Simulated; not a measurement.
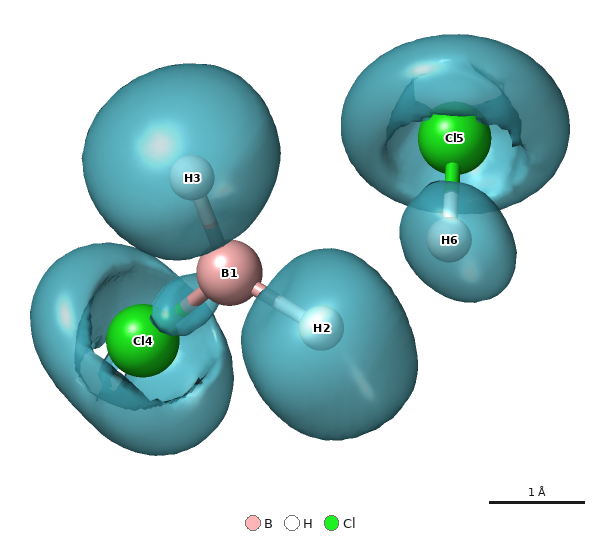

The picture shows: BClH2···HCl. Isosurface of the ELF at 0.85 (cyan), seen at an oblique angle. Core shells and regions of very low density are left out.

Not at a stationary point (largest force 1.1 eV/Å).

These are results of an electronic-structure code, RKS B3LYP-D4/cc-pVDZ, not measurements.

```tsv
atom	x (Å)	y (Å)	z (Å)
B	-0.0388	0.2392	-0.0407
H	-0.1039	0.3760	1.1463
H	0.9894	0.0371	-0.6192
Cl	-1.5183	0.4399	-0.9605
Cl	-0.1219	-2.5944	1.1168
H	-0.1817	-1.3976	1.7121
```

Question: Where are the electrons localised?

Answer: At this value the surface marks out one region between bonded B–Cl atoms (shared pairs), three regions around hydrogen nuclei and two rings or bowls of non-bonding electrons around Cl.

Values along some short contacts:
B1···H6 (2.40 Å): the ELF dips to about 0.10 between them. B–Cl (1.75 Å): the ELF peaks at about 0.90 between the atoms: a polar covalent bond.

Run time: the B3LYP-D4/cc-pVDZ relaxation behind this (6 atoms in its input) needed 8.1 s on one thread of AMD EPYC 9R45 (Zen 5), with a peak memory of 0.15 GiB. The host was shared with other jobs. The program was a development build.
